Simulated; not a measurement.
Run report: SiNH₇F₂, molecular dynamics (part 2 of 3)

SiNH₇F₂; UKS B3LYP-D4/STO-3G. It belongs to a series of runs on one base structure; here: dynamics from the start.

Geometry of the input (Å):
```
Si -0.8872  -0.7108  -0.6424
F  0.6624  0.2125  -1.5150
H  -0.0379  -1.8601  -0.9087
H  -1.9971  -1.3241  0.1435
H  -1.5931  0.2908  -1.4213
H  1.0858  0.7873  0.7804
N  -0.0873  0.2280  1.0820
H  1.5161  0.7447  -0.8660
F  2.0330  1.1594  0.1320
H  -0.7296  0.9325  1.4079
H  0.0349  -0.4603  1.8075
```

The program's output, continued:
```
md step    87: t =    43.50 fs  T =   387.6 K  F+E_penalty+E_count = -14724.02653455 eV  E_kin = 0.450945 eV  conserved = -14723.57558987 eV  (26 SCF iters, 3 dispersion substeps)
md step    88: t =    44.00 fs  T =   420.0 K  F+E_penalty+E_count = -14724.06509881 eV  E_kin = 0.488586 eV  conserved = -14723.57651327 eV  (27 SCF iters, 3 dispersion substeps)
md step    89: t =    44.50 fs  T =   445.8 K  F+E_penalty+E_count = -14724.09591834 eV  E_kin = 0.518613 eV  conserved = -14723.57730489 eV  (27 SCF iters, 3 dispersion substeps)
md step    90: t =    45.00 fs  T =   455.2 K  F+E_penalty+E_count = -14724.10716825 eV  E_kin = 0.529566 eV  conserved = -14723.57760221 eV  (27 SCF iters, 3 dispersion substeps)
md step    91: t =    45.50 fs  T =   445.2 K  F+E_penalty+E_count = -14724.09506773 eV  E_kin = 0.517927 eV  conserved = -14723.57714056 eV  (24 SCF iters, 3 dispersion substeps)
md step    92: t =    46.00 fs  T =   422.6 K  F+E_penalty+E_count = -14724.06760628 eV  E_kin = 0.491593 eV  conserved = -14723.57601292 eV  (26 SCF iters, 3 dispersion substeps)
md step    93: t =    46.50 fs  T =   402.1 K  F+E_penalty+E_count = -14724.04263602 eV  E_kin = 0.467829 eV  conserved = -14723.57480694 eV  (26 SCF iters, 3 dispersion substeps)
md step    94: t =    47.00 fs  T =   399.2 K  F+E_penalty+E_count = -14724.03874516 eV  E_kin = 0.464434 eV  conserved = -14723.57431095 eV  (26 SCF iters, 3 dispersion substeps)
md step    95: t =    47.50 fs  T =   420.0 K  F+E_penalty+E_count = -14724.06352425 eV  E_kin = 0.488639 eV  conserved = -14723.57488511 eV  (27 SCF iters, 3 dispersion substeps)
md step    96: t =    48.00 fs  T =   457.5 K  F+E_penalty+E_count = -14724.10829622 eV  E_kin = 0.532173 eV  conserved = -14723.57612345 eV  (27 SCF iters, 3 dispersion substeps)
md step    97: t =    48.50 fs  T =   495.8 K  F+E_penalty+E_count = -14724.15403020 eV  E_kin = 0.576808 eV  conserved = -14723.57722268 eV  (28 SCF iters, 3 dispersion substeps)
md step    98: t =    49.00 fs  T =   520.6 K  F+E_penalty+E_count = -14724.18326531 eV  E_kin = 0.605640 eV  conserved = -14723.57762491 eV  (28 SCF iters, 3 dispersion substeps)
md step    99: t =    49.50 fs  T =   525.6 K  F+E_penalty+E_count = -14724.18879310 eV  E_kin = 0.611498 eV  conserved = -14723.57729546 eV  (28 SCF iters, 3 dispersion substeps)
md step   100: t =    50.00 fs  T =   514.2 K  F+E_penalty+E_count = -14724.17470207 eV  E_kin = 0.598144 eV  conserved = -14723.57655804 eV  (28 SCF iters, 3 dispersion substeps)
md step   101: t =    50.50 fs  T =   495.1 K  F+E_penalty+E_count = -14724.15181386 eV  E_kin = 0.576013 eV  conserved = -14723.57580040 eV  (27 SCF iters, 3 dispersion substeps)
md step   102: t =    51.00 fs  T =   478.4 K  F+E_penalty+E_count = -14724.13177577 eV  E_kin = 0.556486 eV  conserved = -14723.57528977 eV  (27 SCF iters, 3 dispersion substeps)
md step   103: t =    51.50 fs  T =   470.7 K  F+E_penalty+E_count = -14724.12274153 eV  E_kin = 0.547608 eV  conserved = -14723.57513400 eV  (27 SCF iters, 3 dispersion substeps)
md step   104: t =    52.00 fs  T =   474.6 K  F+E_penalty+E_count = -14724.12745257 eV  E_kin = 0.552130 eV  conserved = -14723.57532231 eV  (28 SCF iters, 3 dispersion substeps)
md step   105: t =    52.50 fs  T =   487.8 K  F+E_penalty+E_count = -14724.14321637 eV  E_kin = 0.567432 eV  conserved = -14723.57578410 eV  (28 SCF iters, 3 dispersion substeps)
md step   106: t =    53.00 fs  T =   504.2 K  F+E_penalty+E_count = -14724.16297957 eV  E_kin = 0.586567 eV  conserved = -14723.57641280 eV  (28 SCF iters, 3 dispersion substeps)
md step   107: t =    53.50 fs  T =   515.8 K  F+E_penalty+E_count = -14724.17712114 eV  E_kin = 0.600071 eV  conserved = -14723.57705033 eV  (28 SCF iters, 3 dispersion substeps)
md step   108: t =    54.00 fs  T =   514.6 K  F+E_penalty+E_count = -14724.17612116 eV  E_kin = 0.598657 eV  conserved = -14723.57746369 eV  (27 SCF iters, 3 dispersion substeps)
md step   109: t =    54.50 fs  T =   495.9 K  F+E_penalty+E_count = -14724.15429921 eV  E_kin = 0.576917 eV  conserved = -14723.57738206 eV  (24 SCF iters, 3 dispersion substeps)
md step   110: t =    55.00 fs  T =   461.8 K  F+E_penalty+E_count = -14724.11387809 eV  E_kin = 0.537221 eV  conserved = -14723.57665704 eV  (27 SCF iters, 3 dispersion substeps)
md step   111: t =    55.50 fs  T =   422.4 K  F+E_penalty+E_count = -14724.06688278 eV  E_kin = 0.491393 eV  conserved = -14723.57548964 eV  (27 SCF iters, 3 dispersion substeps)
md step   112: t =    56.00 fs  T =   392.9 K  F+E_penalty+E_count = -14724.03158356 eV  E_kin = 0.457072 eV  conserved = -14723.57451186 eV  (28 SCF iters, 3 dispersion substeps)
md step   113: t =    56.50 fs  T =   385.5 K  F+E_penalty+E_count = -14724.02288418 eV  E_kin = 0.448476 eV  conserved = -14723.57440809 eV  (28 SCF iters, 3 dispersion substeps)
md step   114: t =    57.00 fs  T =   401.4 K  F+E_penalty+E_count = -14724.04231229 eV  E_kin = 0.466997 eV  conserved = -14723.57531547 eV  (27 SCF iters, 3 dispersion substeps)
md step   115: t =    57.50 fs  T =   429.4 K  F+E_penalty+E_count = -14724.07614740 eV  E_kin = 0.499507 eV  conserved = -14723.57664035 eV  (27 SCF iters, 3 dispersion substeps)
md step   116: t =    58.00 fs  T =   452.6 K  F+E_penalty+E_count = -14724.10411561 eV  E_kin = 0.526550 eV  conserved = -14723.57756521 eV  (27 SCF iters, 3 dispersion substeps)
md step   117: t =    58.50 fs  T =   459.0 K  F+E_penalty+E_count = -14724.11159235 eV  E_kin = 0.533938 eV  conserved = -14723.57765394 eV  (26 SCF iters, 3 dispersion substeps)
md step   118: t =    59.00 fs  T =   446.5 K  F+E_penalty+E_count = -14724.09648103 eV  E_kin = 0.519469 eV  conserved = -14723.57701217 eV  (26 SCF iters, 3 dispersion substeps)
md step   119: t =    59.50 fs  T =   422.9 K  F+E_penalty+E_count = -14724.06804704 eV  E_kin = 0.491998 eV  conserved = -14723.57604928 eV  (27 SCF iters, 3 dispersion substeps)
md step   120: t =    60.00 fs  T =   400.3 K  F+E_penalty+E_count = -14724.04090164 eV  E_kin = 0.465721 eV  conserved = -14723.57518057 eV  (27 SCF iters, 3 dispersion substeps)
md step   121: t =    60.50 fs  T =   390.2 K  F+E_penalty+E_count = -14724.02855410 eV  E_kin = 0.453882 eV  conserved = -14723.57467213 eV  (27 SCF iters, 3 dispersion substeps)
md step   122: t =    61.00 fs  T =   399.2 K  F+E_penalty+E_count = -14724.03906860 eV  E_kin = 0.464441 eV  conserved = -14723.57462719 eV  (27 SCF iters, 3 dispersion substeps)
md step   123: t =    61.50 fs  T =   428.3 K  F+E_penalty+E_count = -14724.07325119 eV  E_kin = 0.498218 eV  conserved = -14723.57503335 eV  (27 SCF iters, 3 dispersion substeps)
md step   124: t =    62.00 fs  T =   471.9 K  F+E_penalty+E_count = -14724.12477524 eV  E_kin = 0.548971 eV  conserved = -14723.57580413 eV  (27 SCF iters, 3 dispersion substeps)
md step   125: t =    62.50 fs  T =   520.0 K  F+E_penalty+E_count = -14724.18167777 eV  E_kin = 0.604903 eV  conserved = -14723.57677482 eV  (26 SCF iters, 3 dispersion substeps)
md step   126: t =    63.00 fs  T =   560.0 K  F+E_penalty+E_count = -14724.22919378 eV  E_kin = 0.651517 eV  conserved = -14723.57767714 eV  (26 SCF iters, 3 dispersion substeps)
md step   127: t =    63.50 fs  T =   581.1 K  F+E_penalty+E_count = -14724.25417751 eV  E_kin = 0.676033 eV  conserved = -14723.57814449 eV  (25 SCF iters, 3 dispersion substeps)
md step   128: t =    64.00 fs  T =   578.5 K  F+E_penalty+E_count = -14724.25080200 eV  E_kin = 0.672971 eV  conserved = -14723.57783081 eV  (26 SCF iters, 3 dispersion substeps)
md step   129: t =    64.50 fs  T =   557.7 K  F+E_penalty+E_count = -14724.22552299 eV  E_kin = 0.648848 eV  conserved = -14723.57667532 eV  (26 SCF iters, 3 dispersion substeps)
md step   130: t =    65.00 fs  T =   534.9 K  F+E_penalty+E_count = -14724.19736260 eV  E_kin = 0.622213 eV  conserved = -14723.57514913 eV  (26 SCF iters, 3 dispersion substeps)
md step   131: t =    65.50 fs  T =   529.5 K  F+E_penalty+E_count = -14724.19019536 eV  E_kin = 0.616035 eV  conserved = -14723.57416065 eV  (25 SCF iters, 3 dispersion substeps)
md step   132: t =    66.00 fs  T =   554.2 K  F+E_penalty+E_count = -14724.21909597 eV  E_kin = 0.644669 eV  conserved = -14723.57442737 eV  (26 SCF iters, 3 dispersion substeps)
md step   133: t =    66.50 fs  T =   605.2 K  F+E_penalty+E_count = -14724.27986567 eV  E_kin = 0.704009 eV  conserved = -14723.57585618 eV  (25 SCF iters, 3 dispersion substeps)
md step   134: t =    67.00 fs  T =   664.4 K  F+E_penalty+E_count = -14724.35056557 eV  E_kin = 0.772977 eV  conserved = -14723.57758881 eV  (25 SCF iters, 3 dispersion substeps)
md step   135: t =    67.50 fs  T =   709.7 K  F+E_penalty+E_count = -14724.40433157 eV  E_kin = 0.825659 eV  conserved = -14723.57867293 eV  (26 SCF iters, 3 dispersion substeps)
md step   136: t =    68.00 fs  T =   726.5 K  F+E_penalty+E_count = -14724.42385856 eV  E_kin = 0.845201 eV  conserved = -14723.57865787 eV  (25 SCF iters, 3 dispersion substeps)
md step   137: t =    68.50 fs  T =   714.3 K  F+E_penalty+E_count = -14724.40862795 eV  E_kin = 0.830922 eV  conserved = -14723.57770642 eV  (26 SCF iters, 3 dispersion substeps)
md step   138: t =    69.00 fs  T =   684.6 K  F+E_penalty+E_count = -14724.37278078 eV  E_kin = 0.796422 eV  conserved = -14723.57635928 eV  (25 SCF iters, 3 dispersion substeps)
md step   139: t =    69.50 fs  T =   654.8 K  F+E_penalty+E_count = -14724.33692717 eV  E_kin = 0.761702 eV  conserved = -14723.57522523 eV  (26 SCF iters, 3 dispersion substeps)
md step   140: t =    70.00 fs  T =   639.5 K  F+E_penalty+E_count = -14724.31865165 eV  E_kin = 0.743910 eV  conserved = -14723.57474133 eV  (26 SCF iters, 3 dispersion substeps)
md step   141: t =    70.50 fs  T =   645.1 K  F+E_penalty+E_count = -14724.32552754 eV  E_kin = 0.750470 eV  conserved = -14723.57505712 eV  (26 SCF iters, 3 dispersion substeps)
md step   142: t =    71.00 fs  T =   667.5 K  F+E_penalty+E_count = -14724.35260613 eV  E_kin = 0.776572 eV  conserved = -14723.57603427 eV  (25 SCF iters, 3 dispersion substeps)
md step   143: t =    71.50 fs  T =   693.8 K  F+E_penalty+E_count = -14724.38450211 eV  E_kin = 0.807178 eV  conserved = -14723.57732412 eV  (25 SCF iters, 3 dispersion substeps)
md step   144: t =    72.00 fs  T =   707.0 K  F+E_penalty+E_count = -14724.40092792 eV  E_kin = 0.822459 eV  conserved = -14723.57846870 eV  (26 SCF iters, 3 dispersion substeps)
md step   145: t =    72.50 fs  T =   692.0 K  F+E_penalty+E_count = -14724.38404442 eV  E_kin = 0.805045 eV  conserved = -14723.57899917 eV  (26 SCF iters, 3 dispersion substeps)
md step   146: t =    73.00 fs  T =   642.4 K  F+E_penalty+E_count = -14724.32586883 eV  E_kin = 0.747296 eV  conserved = -14723.57857246 eV  (26 SCF iters, 3 dispersion substeps)
md step   147: t =    73.50 fs  T =   564.2 K  F+E_penalty+E_count = -14724.23348694 eV  E_kin = 0.656326 eV  conserved = -14723.57716067 eV  (24 SCF iters, 3 dispersion substeps)
md step   148: t =    74.00 fs  T =   476.1 K  F+E_penalty+E_count = -14724.12910257 eV  E_kin = 0.553867 eV  conserved = -14723.57523544 eV  (26 SCF iters, 3 dispersion substeps)
md step   149: t =    74.50 fs  T =   402.9 K  F+E_penalty+E_count = -14724.04242235 eV  E_kin = 0.468718 eV  conserved = -14723.57370463 eV  (26 SCF iters, 3 dispersion substeps)
these checks for a lower state are left out or cut short: starts, cluster_reference, orbital_swaps, neighbouring_geometries, increment
436 factors; integrals over basis functions are off by at most 2.0e-5 eV
mean field evaluation 1184: about -14723.7215 eV, gradient 8.8e-6 eV
mean field -14723.72152344 eV, -541.0867858896 hartree, gradient 8.8e-6 eV, S^2 0.000000; 0 other end points of the search recorded, 0 dependent functions left out
the calculation of the forces begins
reference -14723.72169501 eV, -541.0867921948 hartree; 23, 23 occupied and 8, 8 virtual orbitals, 436 factors
436 factors; integrals over basis functions are off by at most 2.0e-5 eV
mean field -14723.72152344 eV, -541.0867858896 hartree, gradient 8.8e-6 eV, S^2 0.000000; 1 other end points of the search recorded, 0 dependent functions left out
the calculation of the forces begins
reference -14723.72169501 eV, -541.0867921948 hartree; 23, 23 occupied and 8, 8 virtual orbitals, 436 factors
md step   150: t =    75.00 fs  T =   363.9 K  F+E_penalty+E_count = -14723.99675811 eV  E_kin = 0.423337 eV  conserved = -14723.57342097 eV  (24 SCF iters, 3 dispersion substeps)
```

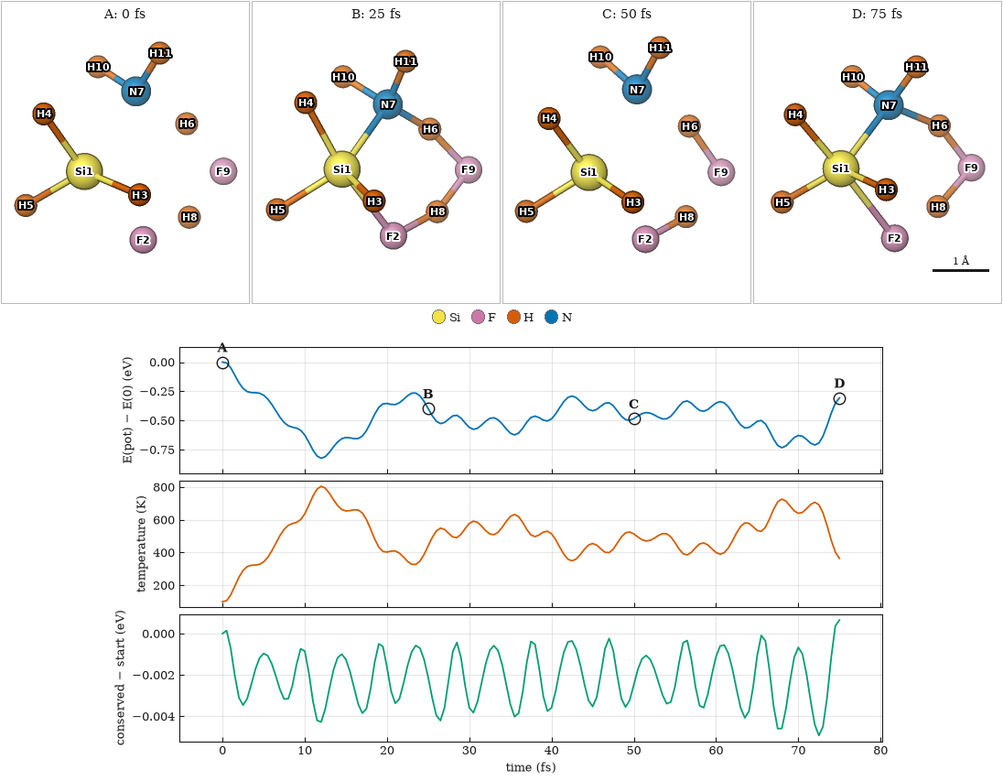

**Figure 1.** Frames of the molecular dynamics (ball-and-stick, seen at a tilt) above the curves, on which the letters mark them. The trajectory kept here has 151 frames over 75 fs. The temperature starts at 100 K, ranges from 100 to 805 K and averages 503 K over the second half. The potential energy ends 0.306 eV below its first value. The conserved quantity stays within 0.0056 eV. After an unweighted best fit of the last frame on the first, the root-mean-square displacement is 0.16 Å.

```
Total energy: -14723.99692969 eV, -541.0969068824 hartree
Atom 0 at    -0.810685    -0.637215    -0.567687 Å, force    -0.009039    -0.286919    -0.872301 eV/Å
Atom 1 at     0.631113     0.183664    -1.490108 Å, force     1.278463     0.290731     1.210008 eV/Å
Atom 2 at    -0.169372    -1.899066    -0.846875 Å, force     0.129803    -0.244144    -0.470850 eV/Å
Atom 3 at    -1.983607    -1.190995     0.136104 Å, force     0.369655     0.152661     0.344850 eV/Å
Atom 4 at    -1.533007     0.312066    -1.339457 Å, force    -0.773551     0.287469    -0.831518 eV/Å
Atom 5 at     1.087630     0.768751     0.750496 Å, force    -0.957808    -0.195193    -0.030477 eV/Å
Atom 6 at    -0.043778     0.177876     0.839223 Å, force     0.887365    -0.328694     0.602173 eV/Å
Atom 7 at     1.378127     0.660012    -0.694456 Å, force    -0.784650    -0.589083    -2.435824 eV/Å
Atom 8 at     1.919891     1.121499     0.181590 Å, force     1.767321     0.734337    -0.308783 eV/Å
Atom 9 at    -0.677879     0.836750     1.241029 Å, force    -1.793004     1.656106     1.217991 eV/Å
Atom 10 at     0.162088    -0.472621     1.584581 Å, force    -0.114554    -1.477273     1.574731 eV/Å
Dipole moment:     0.102323     0.143783     0.582816 e Å
```

Trajectory as extended XYZ (Å, eV, eV/Å), 19 of the 151 frames kept, from step=0 to step=150:
```
11
Properties=species:S:1:pos:R:3:forces:R:3 step=0 time_fs=0.0 energy=-14723.69041 temperature=100.0
Si   -0.8872   -0.7108   -0.6424    2.6971   2.3752   2.6563
F     0.6624    0.2125   -1.5150    0.4149   0.3434   1.2528
H    -0.0379   -1.8601   -0.9087   -0.5316  -0.3568  -0.4251
H    -1.9971   -1.3241    0.1435    0.5613   0.3360  -0.3012
H    -1.5931    0.2908   -1.4213   -0.3937  -0.4667  -0.4039
H     1.0858    0.7873    0.7804    0.0803  -0.1307  -0.8393
N    -0.0873    0.2280    1.0820    1.6866  -0.5888  -5.1888
H     1.5161    0.7447   -0.8660   -1.2113  -0.6290   0.3729
F     2.0330    1.1594    0.1320   -1.7482  -0.8394   0.0514
H    -0.7296    0.9325    1.4079   -1.5238   1.3600   1.0191
H     0.0349   -0.4603    1.8075   -0.0316  -1.4033   1.8057
11
Properties=species:S:1:pos:R:3:forces:R:3 step=8 time_fs=4.0 energy=-14723.95240 temperature=323.7
Si   -0.8831   -0.7054   -0.6338    2.3248   2.7335   1.4373
F     0.6718    0.2145   -1.5146   -0.2105   0.1523   1.1627
H    -0.0970   -1.9032   -0.9190   -0.2514   0.1194  -0.4930
H    -1.9430   -1.3289    0.0995   -0.5112  -0.1016   0.5592
H    -1.6779    0.2645   -1.4510    0.5353  -0.9226   0.1215
H     1.1031    0.8251    0.7040   -0.1493  -0.5067   0.5594
N    -0.0792    0.2253    1.0604   -0.5245  -0.3159  -0.8163
H     1.4245    0.7421   -0.8301   -0.2505  -0.5047  -0.2997
F     2.0210    1.1526    0.1350   -1.4020  -0.4226  -0.3957
H    -0.7352    1.0027    1.4722    0.7323  -1.5064  -0.6060
H     0.0260   -0.5143    1.8649   -0.2929   1.2753  -1.2294
11
Properties=species:S:1:pos:R:3:forces:R:3 step=17 time_fs=8.5 energy=-14724.24798 temperature=577.1
Si   -0.8639   -0.6834   -0.6137    1.2307   0.2904   1.7050
F     0.6786    0.2168   -1.5049   -1.6841  -0.8318   0.0482
H    -0.2064   -1.9282   -1.0162    0.0909   0.4575  -0.2652
H    -1.9439   -1.3357    0.1351    0.1994   0.3827   0.3764
H    -1.6965    0.0983   -1.4830    0.1112   0.2986  -0.5083
H     1.1094    0.7906    0.7013    0.1170  -0.0674   0.6666
N    -0.0735    0.2174    1.0174    0.1300  -0.3641  -2.4807
H     1.3181    0.6831   -0.8011    1.6585   0.7511   0.4587
F     1.9935    1.1403    0.1347   -1.2919  -0.5372  -0.4236
H    -0.6871    0.9129    1.4667   -1.0110   1.0373  -0.2441
H    -0.0154   -0.4469    1.7965    0.4492  -1.4173   0.6671
11
Properties=species:S:1:pos:R:3:forces:R:3 step=25 time_fs=12.5 energy=-14724.50058 temperature=793.3
Si   -0.8392   -0.6606   -0.5873    0.4157  -0.2278  -0.5059
F     0.6726    0.2133   -1.4932   -0.6663  -0.1973   1.1703
H    -0.2931   -1.8876   -1.1441    0.2287   0.0081   0.2160
H    -1.9248   -1.2890    0.2302    0.6968   0.5757  -0.0283
H    -1.6845   -0.0254   -1.5732    0.0353   0.4501   0.0071
H     1.1176    0.7413    0.7929   -0.4740   0.0667  -0.6837
N    -0.0687    0.2059    0.9593   -0.1190  -0.3439   1.4338
H     1.4183    0.7054   -0.7539   -0.7419  -0.5170  -1.2931
F     1.9590    1.1255    0.1318    0.3738   0.1507   1.0718
H    -0.7418    0.9110    1.3993    0.3085  -0.3181  -0.6009
H    -0.0047   -0.5125    1.7561   -0.0575   0.3529  -0.7870
```

Timing: the B3LYP-D4/STO-3G dynamics run behind this (11 atoms in its input) took 5.6 min of wall time on one thread of Arm Neoverse V2, with a peak memory of 0.12 GiB. Launch command: `dft run input.yaml --threads 1 --pin off --max-ram 2048MiB --backend cpu --events-out ev --progress --plain --runs-dir out`. The host was shared, so the time is rough. The program was a development build.
